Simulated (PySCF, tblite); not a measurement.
# C12H13FN4: electronic excitations, NMR shifts, part 2 of 2

tblite 0.8.0 and PySCF 2.14.0. Atoms count from 0. Earlier steps stand in the parts before.

## Step 4: NMR shifts: GIAO KT3/pcSseg-1

What the job is given:

```
{"job": {"kind": "nmr", "xc": "KT3", "basis": "pcSseg-1", "pop": false}, "charge": 0, "multiplicity": 1}
C      3.728053    -0.677917    -0.134796
N      2.579262     0.167790     0.105427
C      2.800047     1.592326     0.145015
C      1.313019    -0.333064     0.174152
C      0.202022     0.517132     0.124347
C     -1.128187     0.094108     0.227328
N     -2.137050     1.009384     0.183208
C     -1.885817     2.408134     0.424957
C     -3.485195     0.672107    -0.202970
C     -1.372449    -1.290218     0.380545
C     -2.632766    -1.871374     0.604210
N     -3.631394    -2.394735     0.828319
C     -0.271807    -2.171267     0.393846
C     -0.510470    -3.561365     0.524875
N     -0.699956    -4.686852     0.618521
C      1.027639    -1.709151     0.300780
F      2.018041    -2.634999     0.358726
H      3.543911    -1.369553    -0.957898
H      4.579695    -0.057778    -0.403148
H      3.991780    -1.259074     0.752636
H      2.545057     2.073278    -0.807031
H      2.210428     2.049739     0.941765
H      3.849366     1.784525     0.356958
H      0.374166     1.562599    -0.049481
H     -1.132408     2.528468     1.203903
H     -1.554577     2.934615    -0.478494
H     -2.807217     2.871431     0.774678
H     -3.906166     1.497764    -0.778903
H     -4.124929     0.487252     0.665161
H     -3.492913    -0.216167    -0.831483
```

Level: GIAO KT3/pcSseg-1 NMR shielding, non-relativistic, gas phase.

Standard output:

```text
start: PBE on a coarse grid of 25119 points
cycle   1  E = -782.5573512943  dE =  2.541e+00  |g| = 8.566e-01  |ddm| = 5.865e+00
cycle   2  E = -781.8076049349  dE =  7.497e-01  |g| = 1.978e+00  |ddm| = 3.468e+00
cycle   3  E = -782.6328954467  dE = -8.253e-01  |g| = 6.460e-01  |ddm| = 2.723e+00
cycle   4  E = -782.7277230883  dE = -9.483e-02  |g| = 1.426e-01  |ddm| = 6.491e-01
cycle   5  E = -782.7291329352  dE = -1.410e-03  |g| = 1.087e-01  |ddm| = 2.573e-01
cycle   6  E = -782.7321224501  dE = -2.990e-03  |g| = 3.574e-02  |ddm| = 1.615e-01
cycle   7  E = -782.7324393822  dE = -3.169e-04  |g| = 1.073e-02  |ddm| = 5.528e-02
cycle   8  E = -782.7324625260  dE = -2.314e-05  |g| = 4.026e-03  |ddm| = 1.397e-02
final grid: 234349 points
cycle   9  E = -795.8505075840  dE = -3.589e-02  |g| = 1.988e-01  |ddm| = 6.749e-01
cycle  10  E = -795.8187329172  dE =  3.177e-02  |g| = 4.536e-01  |ddm| = 7.429e-01
cycle  11  E = -795.8537256228  dE = -3.499e-02  |g| = 1.144e-01  |ddm| = 5.814e-01
cycle  12  E = -795.8567569720  dE = -3.031e-03  |g| = 2.041e-02  |ddm| = 1.178e-01
cycle  13  E = -795.8568344729  dE = -7.750e-05  |g| = 6.761e-03  |ddm| = 2.853e-02
cycle  14  E = -795.8568437556  dE = -9.283e-06  |g| = 2.896e-03  |ddm| = 1.032e-02
cycle  15  E = -795.8568455267  dE = -1.771e-06  |g| = 9.770e-04  |ddm| = 3.598e-03
cycle  16  E = -795.8568456867  dE = -1.600e-07  |g| = 5.216e-04  |ddm| = 1.747e-03
cycle  17  E = -795.8568460685  dE = -3.818e-07  |g| = 1.411e-04  |ddm| = 7.122e-04
cycle  18  E = -795.8568453486  dE =  7.199e-07  |g| = 4.027e-05  |ddm| = 2.139e-04
converged SCF energy = -795.8568453486

GIAO shielding tensors (ppm)
atom      isotropic    diamagn.    paramagn.     s11        s22        s33       span
  0 C      140.600     241.097    -100.497    110.956    129.689    181.156     70.200
  1 N      188.146     335.147    -147.002    143.922    183.671    236.843     92.921
  2 C      141.731     247.551    -105.819    115.907    128.505    180.783     64.876
  3 C       53.116     261.214    -208.098      8.361     15.945    135.040    126.679
  4 C       90.856     268.463    -177.607     31.618     78.002    162.948    131.330
  5 C       43.635     253.003    -209.368     -9.987      6.996    133.895    143.882
  6 N      188.121     334.979    -146.858    137.591    189.353    237.419     99.828
  7 C      143.690     248.263    -104.573    120.040    129.170    181.860     61.820
  8 C      141.085     244.905    -103.820    121.310    127.566    174.380     53.070
  9 C      102.036     253.387    -151.351     50.585    102.803    152.721    102.136
 10 C       71.337     259.762    -188.425    -39.140    -24.440    277.591    316.731
 11 N      -41.481     342.945    -384.426   -198.568   -126.111    200.237    398.804
 12 C       81.158     254.351    -173.193     11.586     85.381    146.507    134.920
 13 C       77.556     257.556    -180.000    -28.436    -23.935    285.039    313.475
 14 N      -43.933     341.560    -385.493   -193.202   -162.392    223.794    416.996
 15 C       38.355     253.914    -215.559     -8.458     40.694     82.829     91.287
 16 F      296.624     471.416    -174.792    241.257    280.050    368.566    127.309
 17 H       28.040      29.112      -1.072     23.115     27.570     33.435     10.320
 18 H       29.164      27.594       1.570     24.341     28.259     34.892     10.551
 19 H       27.670      27.207       0.463     22.797     26.506     33.707     10.910
 20 H       28.498      31.686      -3.188     24.837     25.813     34.843     10.007
 21 H       28.763      32.159      -3.397     24.459     27.738     34.090      9.631
 22 H       28.978      29.342      -0.363     24.382     28.000     34.552     10.170
 23 H       26.739      42.010     -15.271     20.923     24.898     34.396     13.474
 24 H       28.892      32.557      -3.665     24.796     27.982     33.896      9.100
 25 H       28.563      31.533      -2.971     24.752     26.021     34.915     10.163
 26 H       28.871      28.935      -0.065     24.064     27.578     34.971     10.907
 27 H       28.942      28.650       0.293     24.213     27.654     34.960     10.747
 28 H       27.832      28.220      -0.388     23.454     26.232     33.810     10.356
 29 H       27.781      30.594      -2.813     22.485     28.560     32.297      9.813
```

Run time: 36 s. Hardware: 1 thread of Arm Neoverse V1, shared host; peak memory 0.61 GiB.

The references, computed at this level on geometries of the same kind, shield at (ppm): 1H TMS 31.76, 13C TMS 184.7, 19F CFCl3 142.4, 15N NH3 264.3. Their shielding less the atom's gives the shift. The references are single molecules in the gas phase, so shifts against H2O, NH3, PH3, H3PO4 or CFCl3 are not on the usual liquid scales and can be off by tens of ppm. Atoms listed in one row are averaged.

| atoms | environment | σ (ppm) | δ (ppm) |
| --- | --- | --- | --- |
| C15 | aromatic carbon bearing fluorine | 38.4 | 146.3 |
| C5 | aromatic carbon bearing nitrogen | 43.6 | 141.1 |
| C3 | aromatic carbon bearing nitrogen | 53.1 | 131.6 |
| C10 | nitrile carbon | 71.3 | 113.4 |
| C13 | nitrile carbon | 77.6 | 107.1 |
| C12 | substituted aromatic carbon | 81.2 | 103.5 |
| C4 | aromatic CH | 90.9 | 93.8 |
| C9 | substituted aromatic carbon | 102.0 | 82.7 |
| C0, C2 | methyl carbon bonded to N | 141.2 | 43.5 |
| C7, C8 | methyl carbon bonded to N | 142.4 | 42.3 |
| H23 | hydrogen on an aromatic CH | 26.74 | 5.02 |
| H24, H25, H26, H27, H28, H29 | hydrogen on a methyl carbon bonded to N | 28.48 | 3.28 |
| H17, H18, H19, H20, H21, H22 | hydrogen on a methyl carbon bonded to N | 28.52 | 3.24 |
| N14 | nitrile nitrogen | -43.9 | 308.3 |
| N11 | nitrile nitrogen | -41.5 | 305.8 |
| N6 | aniline-type nitrogen | 188.1 | 76.2 |
| N1 | aniline-type nitrogen | 188.1 | 76.2 |
| F16 | aryl fluorine | 296.6 | -154.2 |

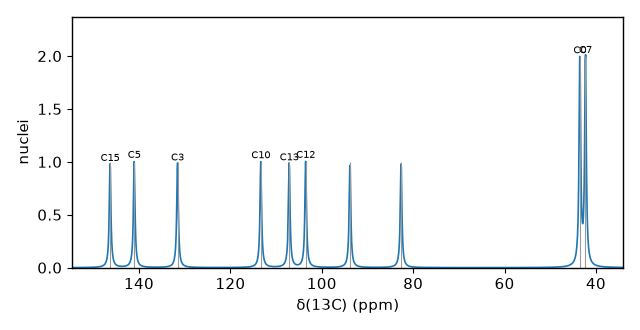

13C lines at the computed shifts, without couplings. Lines are broadened to a width of 0.42 ppm (Lorentzian).

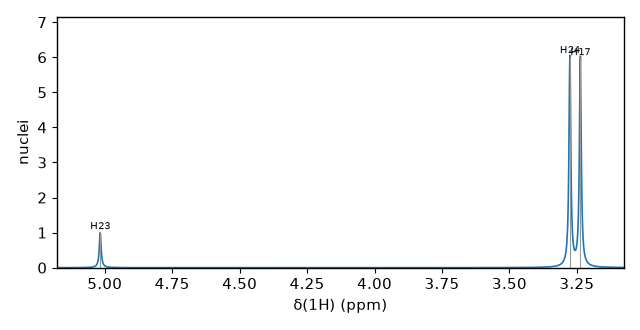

1H lines at the computed shifts, without couplings. Lines are broadened to a width of 0.01 ppm (Lorentzian).

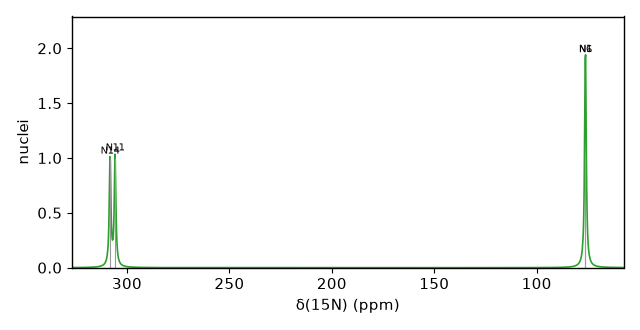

15N lines at the computed shifts, without couplings. Lines are broadened to a width of 0.93 ppm (Lorentzian).

Ring of atoms C3, C4, C5, C9, C12, C15: NICS(0) -9.3, NICS(1) -8.0, NICS(1)zz -13.9 ppm (means of both faces).

## Step 5: Summary of results

The summary covers parts 1 to 2.

```
                                                                  quantity                                                                 value
                                             lowest singlet (B3LYP/6-31G*)                                           3.57 eV (347 nm), f = 0.100
                                  brightest single state of those computed                                           state 4, 5.26 eV, f = 0.502
                                                            lowest triplet                                                               2.69 eV
                                         vertical ionisation energy (ΔSCF)                                                               7.19 eV
potential on the surface of density 0.002 e/bohr³, 1st and 99th percentile                                                    -2.06 V and 1.45 V
    13C shifts against TMS (KT3/pcSseg-1, means over atoms taken as alike)  146.3, 141.1, 131.6, 113.4, 107.1, 103.5, 93.8, 82.7, 43.5, 42.3 ppm
     1H shifts against TMS (KT3/pcSseg-1, means over atoms taken as alike)                                                  5.02, 3.28, 3.24 ppm
                                     15N shifts against NH3 (KT3/pcSseg-1)                                          308.3, 305.8, 76.2, 76.2 ppm
                                   19F shifts against CFCl3 (KT3/pcSseg-1)                                                            -154.2 ppm
```

What this shows: The lowest singlet, at 3.57 eV, is HOMO→LUMO 0.88 and is bright; of the 6 states computed, the strongest absorption comes from state 4 at 5.26 eV (the last state computed absorbs too, and its partners may lie past the list). The lowest triplet lies 0.88 eV below the lowest singlet (triplets in Tamm-Dancoff, singlets in full TDDFT). The orbital energy would give 5.58 eV for ionisation, ΔSCF gives 7.19 eV. At B3LYP/6-31G*, counted by nearest atom on the grid, the HOMO lies on N6 19 %; C9, C15 about 18 % each, the LUMO on C12 18 %; C3, C4, C9 about 11 % each.
